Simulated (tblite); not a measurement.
**Saddle-point search of CH$_{7}$GeN**

System: CH$_{7}$GeN (GeH3(NHMe)), SMILES [H][Ge]([H])([H])[NH]C.
Method: GFN2-xTB saddle search (eigenvector following) and harmonic vibrations, gas phase (tblite 0.8.0).

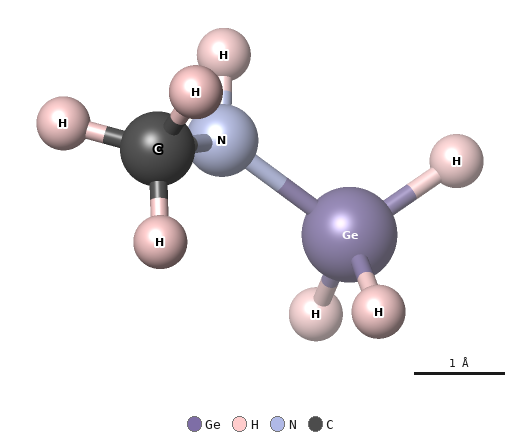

Figure 1. The starting structure (ball-and-stick view, seen at a tilt). Sticks mark near contacts. Bond lengths as drawn: C–H 1.09 to 1.10 Å, C–N 1.45 Å, Ge–H 1.50 Å, Ge–N 1.81 Å and H–N 1.01 Å.

Input file:
```
{"job": {"xc": "GFN2-xTB", "basis": "xTB", "kind": "saddle"}, "charge": 0, "multiplicity": 1}
Ge     0.501904     1.083318     0.832559
H      1.739065     0.270078     1.047793
H      0.875985     2.369679     0.153742
H     -0.147177     1.414219     2.142005
N     -0.615284     0.153228    -0.247871
C     -0.265475    -1.124085    -0.847526
H     -1.600323     0.195746    -0.031025
H     -0.782702    -1.243400    -1.802712
H      0.807111    -1.136947    -1.034560
H     -0.513104    -1.981836    -0.212405
```

The first line tells a small driver script what to run in tblite; the rest is the geometry in Å.

Run on 1 CPU thread, shared host.

Launched with:
```bash
OMP_NUM_THREADS=1 python <driver script> task.json out
```

The program's output:
```
step      E/eV     max force
  0    -286.78359   0.0219
  1    -286.78558   0.1249
  2    -286.78489   0.0304
  3    -286.78578   0.0279
  4    -286.78660   0.0877
  5    -286.78612   0.0129
  6    -286.78680   0.0152
  7    -286.78755   0.0275
  8    -286.78829   0.0477
  9    -286.78917   0.0215
 10    -286.79003   0.0860
 11    -286.78970   0.0082
 12    -286.79042   0.0165
 13    -286.79114   0.0183
 14    -286.79184   0.0183
 15    -286.79272   0.0251
 16    -286.79350   0.0191
 17    -286.79417   0.0557
 18    -286.79386   0.0054
 19    -286.79425   0.0171
 20    -286.79450   0.0201
 21    -286.79464   0.0102
 22    -286.79465   0.0032
lowest wavenumbers (cm-1): -171.1 111.2 256.3 341.8 543.5 552.4
```

Trajectory as extended XYZ (Å, eV, eV/Å), 10 of the 12 frames kept, from step=0 to step=22:
```
10
Properties=species:S:1:pos:R:3:forces:R:3 step=0 energy=-286.78359
Ge    0.5019    1.0833    0.8326    0.0110   0.0180  -0.0060
H     1.7391    0.2701    1.0478    0.0050   0.0080   0.0110
H     0.8760    2.3697    0.1537   -0.0080  -0.0090  -0.0110
H    -0.1472    1.4142    2.1420   -0.0080  -0.0020   0.0150
N    -0.6153    0.1532   -0.2479    0.0100  -0.0100   0.0040
C    -0.2655   -1.1241   -0.8475   -0.0010  -0.0070   0.0030
H    -1.6003    0.1957   -0.0310    0.0030   0.0010   0.0030
H    -0.7827   -1.2434   -1.8027    0.0090   0.0070   0.0050
H     0.8071   -1.1369   -1.0346   -0.0090  -0.0090  -0.0100
H    -0.5131   -1.9818   -0.2124   -0.0110   0.0030  -0.0150
10
Properties=species:S:1:pos:R:3:forces:R:3 step=2 energy=-286.78489
Ge    0.5066    1.0885    0.8337    0.0040   0.0040   0.0020
H     1.7574    0.2952    1.0413    0.0020   0.0040   0.0010
H     0.8531    2.3808    0.1510   -0.0040  -0.0010  -0.0040
H    -0.1406    1.4076    2.1484    0.0000   0.0010   0.0030
N    -0.6047    0.1416   -0.2336   -0.0070   0.0070   0.0050
C    -0.2687   -1.1318   -0.8468    0.0040   0.0080   0.0090
H    -1.5927    0.2030   -0.0358    0.0080  -0.0030   0.0010
H    -0.7691   -1.2266   -1.8126   -0.0090   0.0030  -0.0280
H     0.8059   -1.1658   -1.0151    0.0160   0.0010   0.0010
H    -0.5471   -1.9924   -0.2307   -0.0150  -0.0240   0.0110
10
Properties=species:S:1:pos:R:3:forces:R:3 step=4 energy=-286.78660
Ge    0.5115    1.0971    0.8309    0.0060   0.0040  -0.0060
H     1.7811    0.3271    1.0116   -0.0070   0.0040  -0.0030
H     0.8187    2.3936    0.1320   -0.0030  -0.0060   0.0040
H    -0.1170    1.4147    2.1556    0.0030   0.0000  -0.0040
N    -0.6023    0.1119   -0.1884   -0.0450  -0.0200   0.0130
C    -0.2728   -1.1406   -0.8439    0.0110  -0.0370  -0.0240
H    -1.5944    0.1955   -0.0217    0.0410   0.0010  -0.0080
H    -0.7143   -1.1751   -1.8466    0.0410  -0.0010   0.0750
H     0.8113   -1.2060   -0.9453   -0.0720  -0.0110   0.0030
H    -0.6219   -2.0182   -0.2842    0.0270   0.0660  -0.0510
10
Properties=species:S:1:pos:R:3:forces:R:3 step=8 energy=-286.78829
Ge    0.5130    1.1024    0.8281    0.0080   0.0040   0.0030
H     1.7963    0.3485    0.9651   -0.0040   0.0070  -0.0040
H     0.7781    2.4179    0.1461   -0.0050  -0.0050   0.0030
H    -0.0909    1.3889    2.1724    0.0060  -0.0010  -0.0040
N    -0.5957    0.1002   -0.1733   -0.0460   0.0060   0.0110
C    -0.2746   -1.1498   -0.8345    0.0090  -0.0110  -0.0040
H    -1.5908    0.2209   -0.0569    0.0430  -0.0040  -0.0070
H    -0.6801   -1.1642   -1.8505    0.0100   0.0000   0.0060
H     0.8088   -1.2431   -0.8988   -0.0190  -0.0030   0.0060
H    -0.6642   -2.0217   -0.2977    0.0000   0.0070  -0.0110
10
Properties=species:S:1:pos:R:3:forces:R:3 step=10 energy=-286.79003
Ge    0.5154    1.1079    0.8252    0.0030   0.0010  -0.0110
H     1.8125    0.3740    0.9218    0.0000   0.0010  -0.0030
H     0.7373    2.4356    0.1510   -0.0030   0.0030   0.0010
H    -0.0603    1.3727    2.1863    0.0000  -0.0020   0.0030
N    -0.5929    0.0846   -0.1498   -0.0720  -0.0270   0.0060
C    -0.2774   -1.1582   -0.8267    0.0020  -0.0270  -0.0270
H    -1.5882    0.2357   -0.0780    0.0580   0.0010  -0.0050
H    -0.6354   -1.1423   -1.8632    0.0340  -0.0020   0.0790
H     0.8059   -1.2797   -0.8412   -0.0520  -0.0140  -0.0020
H    -0.7170   -2.0301   -0.3255    0.0300   0.0660  -0.0410
10
Properties=species:S:1:pos:R:3:forces:R:3 step=12 energy=-286.79042
Ge    0.5147    1.1073    0.8248    0.0020   0.0020   0.0000
H     1.8137    0.3756    0.9106    0.0000   0.0040  -0.0050
H     0.7278    2.4428    0.1639   -0.0050   0.0000   0.0020
H    -0.0554    1.3561    2.1924    0.0040  -0.0030   0.0000
N    -0.5907    0.0923   -0.1631   -0.0160   0.0000   0.0030
C    -0.2772   -1.1595   -0.8236    0.0030  -0.0060  -0.0020
H    -1.5846    0.2479   -0.0959    0.0160   0.0000  -0.0040
H    -0.6367   -1.1552   -1.8571    0.0080   0.0010   0.0070
H     0.8045   -1.2843   -0.8398   -0.0100  -0.0040   0.0050
H    -0.7161   -2.0229   -0.3121   -0.0010   0.0060  -0.0070
10
Properties=species:S:1:pos:R:3:forces:R:3 step=14 energy=-286.79184
Ge    0.5158    1.1106    0.8222    0.0030   0.0020   0.0010
H     1.8242    0.3937    0.8764   -0.0010   0.0040  -0.0040
H     0.6960    2.4569    0.1730   -0.0050  -0.0010   0.0030
H    -0.0318    1.3377    2.2035    0.0050  -0.0030  -0.0010
N    -0.5890    0.0843   -0.1515   -0.0180   0.0010   0.0030
C    -0.2789   -1.1654   -0.8168    0.0030  -0.0060  -0.0020
H    -1.5806    0.2635   -0.1191    0.0170  -0.0010  -0.0040
H    -0.6061   -1.1461   -1.8609    0.0070   0.0000   0.0070
H     0.8002   -1.3111   -0.8004   -0.0110  -0.0030   0.0050
H    -0.7498   -2.0241   -0.3264    0.0000   0.0060  -0.0070
10
Properties=species:S:1:pos:R:3:forces:R:3 step=18 energy=-286.79386
Ge    0.5175    1.1156    0.8173    0.0010   0.0010   0.0000
H     1.8415    0.4272    0.8155    0.0000   0.0020  -0.0030
H     0.6379    2.4790    0.1910   -0.0030   0.0000   0.0010
H     0.0134    1.3026    2.2219    0.0030  -0.0020   0.0000
N    -0.5884    0.0720   -0.1331   -0.0050   0.0000   0.0010
C    -0.2821   -1.1750   -0.8041    0.0010  -0.0020   0.0000
H    -1.5716    0.2914   -0.1623    0.0050   0.0000  -0.0020
H    -0.5497   -1.1328   -1.8644    0.0040   0.0000   0.0030
H     0.7888   -1.3573   -0.7295   -0.0040  -0.0020   0.0030
H    -0.8074   -2.0228   -0.3523   -0.0010   0.0020  -0.0030
10
Properties=species:S:1:pos:R:3:forces:R:3 step=20 energy=-286.79450
Ge    0.5186    1.1183    0.8139    0.0030   0.0020   0.0010
H     1.8514    0.4482    0.7789   -0.0020   0.0030  -0.0010
H     0.6031    2.4906    0.2010   -0.0010  -0.0030   0.0020
H     0.0420    1.2821    2.2317    0.0020  -0.0010  -0.0030
N    -0.5898    0.0643   -0.1209   -0.0200   0.0020  -0.0010
C    -0.2840   -1.1803   -0.7964    0.0040  -0.0080  -0.0040
H    -1.5661    0.3067   -0.1865    0.0170  -0.0030   0.0000
H    -0.5129   -1.1238   -1.8656    0.0050  -0.0020   0.0140
H     0.7800   -1.3851   -0.6852   -0.0150   0.0000  -0.0010
H    -0.8422   -2.0209   -0.3709    0.0070   0.0100  -0.0070
10
Properties=species:S:1:pos:R:3:forces:R:3 step=22 energy=-286.79465
Ge    0.5192    1.1197    0.8116    0.0000   0.0000   0.0000
H     1.8574    0.4623    0.7555    0.0000   0.0000   0.0000
H     0.5804    2.4970    0.2085    0.0000  -0.0010   0.0000
H     0.0612    1.2678    2.2374    0.0000   0.0000  -0.0010
N    -0.5914    0.0603   -0.1144   -0.0030   0.0010   0.0000
C    -0.2853   -1.1835   -0.7912    0.0010  -0.0010  -0.0010
H    -1.5618    0.3168   -0.2032    0.0030  -0.0010   0.0000
H    -0.4893   -1.1196   -1.8648    0.0010   0.0000   0.0020
H     0.7728   -1.4023   -0.6570   -0.0030   0.0000   0.0000
H    -0.8632   -2.0185   -0.3825    0.0010   0.0020  -0.0010
```

Results in brief:

| quantity | value |
| --- | --- |
| outcome | converged |
| total energy | −286.7947 eV |
| point group | Cs |
| wall time | 1.6 s |
| peak memory | 0.19 GiB |

Hardware: one thread of Arm Neoverse V1. The machine was shared with other jobs.
